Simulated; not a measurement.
## Electronic structure of CH7AlBNO in real space

The calculation's input:

```
crystal:
  periodic: [false, false, false]
  atoms:
    - { symbol: B, position_ang: [-2.0293, -0.1804, -0.0281] }
    - { symbol: "N", position_ang: [-1.4198, -1.4011, 0.4907] }
    - { symbol: Al, position_ang: [0.3967, -0.9981, 0.791] }
    - { symbol: O, position_ang: [1.5662, -0.3475, -0.5776] }
    - { symbol: C, position_ang: [2.13916, -1.4428, -1.20577] }
    - { symbol: H, position_ang: [-2.3315, 0.7568, 0.71] }
    - { symbol: H, position_ang: [-1.9186, 0.1564, -1.1749] }
    - { symbol: H, position_ang: [-1.4023, -2.0864, -0.2852] }
    - { symbol: H, position_ang: [1.0845, -1.2987, 2.2699] }
    - { symbol: H, position_ang: [2.68421, -2.13615, -0.53125] }
    - { symbol: H, position_ang: [2.81792, -1.08016, -1.95791] }
    - { symbol: H, position_ang: [1.3243, -2.03656, -1.76798] }
basis:
  gaussian: { orbitals: def2-SVP }
hamiltonian:
  xc: pbe
  dispersion: d4
relax:
  f_tol: 0.015
  max_steps: 40
output:
  orbitals: {}
```

Run with:

```sh
dft run input.yaml --threads 2 --pin off --max-ram 3072MiB --backend cpu --events-out ev --progress --plain --runs-dir out
```

The fields are those of the relaxed geometry.

Computed with RKS PBE-D4/def2-SVP.

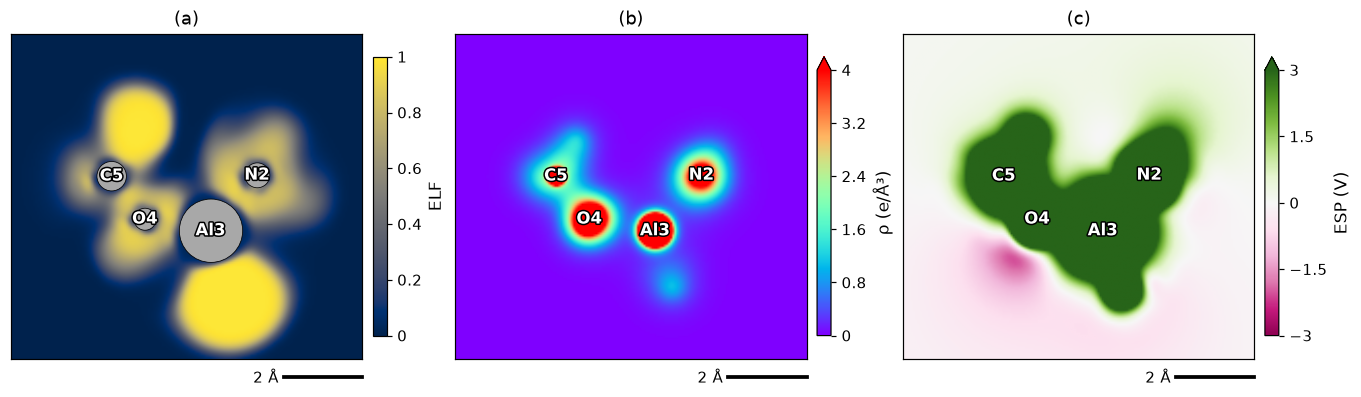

Figure 1. (a) electron localisation function; (b) electron density; (c) molecular electrostatic potential on the plane of atoms N2, Al3 and O4. Grey discs cover the atomic cores in the ELF map.

**What does the map show?**

Atoms in the plane: N, Al, O and C.
C–O (1.40 Å): ρ at the midpoint is about 2 e/Å³, with its minimum of 1.8 e/Å³ about 0.5 Å from C; the ELF peaks at about 0.90 between the atoms, as expected for a polar covalent bond.
Al–O (1.71 Å): ρ at the midpoint is about 0.79 e/Å³; the ELF peaks at about 0.85 in the valence shell of O, 0.6 Å from its nucleus, and is about 0.40 at the midpoint.
Al–N (1.85 Å): the density is about 0.7 e/Å³ at the midpoint; the ELF peaks at about 0.90 in the valence shell of N, 0.7 Å from its nucleus, and is about 0.60 at the midpoint.
The ELF also peaks beside O4, away from the bonds: lone-pair regions.
In this plane, outside the dense part of the molecule, the potential is most negative (−2.0 V) near O4.

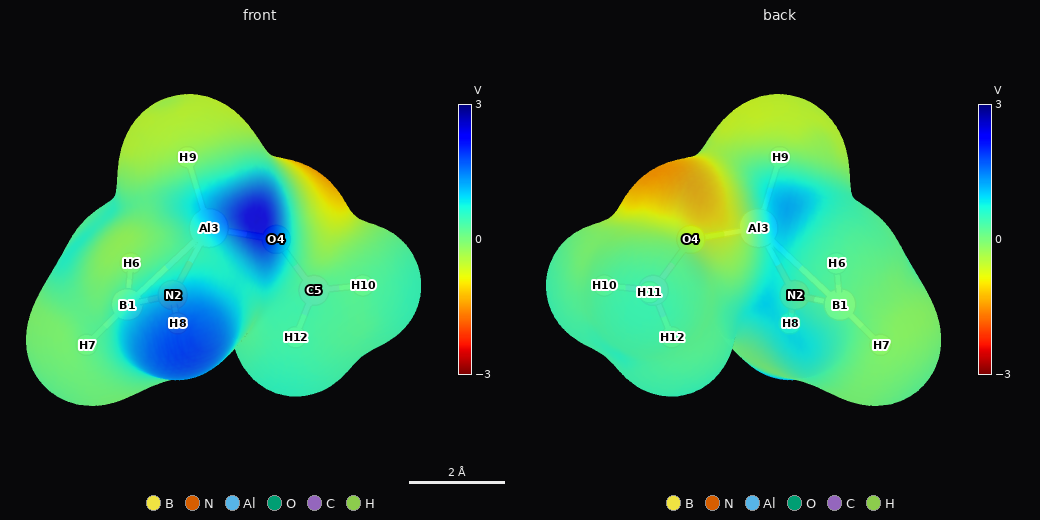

Figure 2. The molecular electrostatic potential painted on the density surface at 0.002 e/bohr³, seen from the front and from behind; red is negative and blue positive.

**Describe the electrostatic potential map.**

The most negative region (about −1.5 V, or −35 kcal/mol for a unit charge) lies over O4, the most positive (about +2.2 V, or +51 kcal/mol for a unit charge) over Al3. O4 is a likely acceptor of a hydrogen bond.

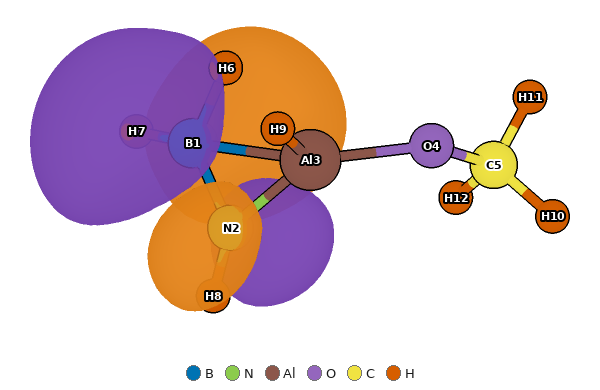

Figure 3. One frontier orbital at ±0.08 Å⁻³ᐟ² (orange and purple are the two phases), seen from one side.

**Which orbital is it: HOMO or LUMO?**

The LUMO, at −1.18 eV. It lies mainly on B1 (about 55 %), N2 (about 25 %) and H7 (about 5 %).

Run time: the PBE-D4/def2-SVP relaxation behind this (12 atoms in its input) needed 56 s (wall time) on 2 threads of Arm Neoverse V1, with a peak memory of 0.18 GiB. The host was shared, so the time is rough. The program was a development build.
